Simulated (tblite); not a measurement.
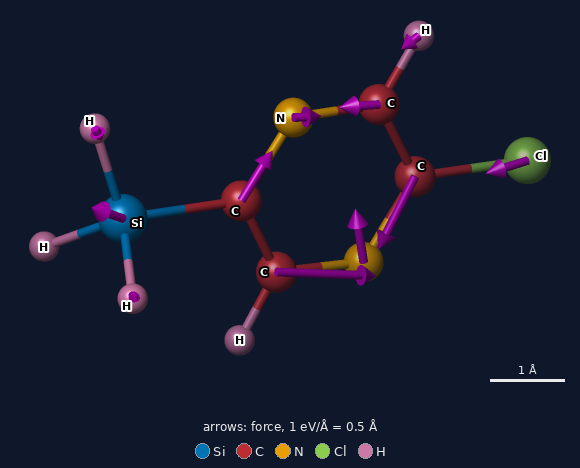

Starting geometry of C₄H₅ClN₂Si with the computed forces as purple arrows. Style: ball-and-stick. Shown from a free direction.

The calculation used GFN2-xTB geometry optimisation, gas phase (tblite 0.8.0). 

Q: What follows when this structure is relaxed?

A: It isn't relaxed: the largest force vector, on a C atom, is 3.19 eV/Å. The final displacements follow the starting forces only in part (cosine between the two patterns 0.45). Over 34 geometry steps the energy falls by 32.8 kJ/mol. The atom that moves furthest after the best rigid fit is an H atom (0.13 Å). Largest moves by element: H 0.13 Å, Cl 0.12 Å, C 0.08 Å, Si 0.04 Å, N 0.04 Å. Near-neighbour distances that change, for instance: C–Cl 1.773 → 1.718 Å, C–N 1.374 → 1.323 Å, C–N 1.350 → 1.317 Å, C–Si 1.864 → 1.894 Å. Among the angles between lasting bonds that change: Si–C–N 121.3° → 116.6°, C–Si–H 112.0° → 107.4°, H–Si–H 108.0° → 112.1°.

Run time: the GFN2-xTB geometry optimisation behind this (13 atoms in its input) took 0.79 s of wall time on one thread of Intel Xeon at 2.5 GHz, with a peak memory of 0.18 GiB. The host was shared with other jobs.
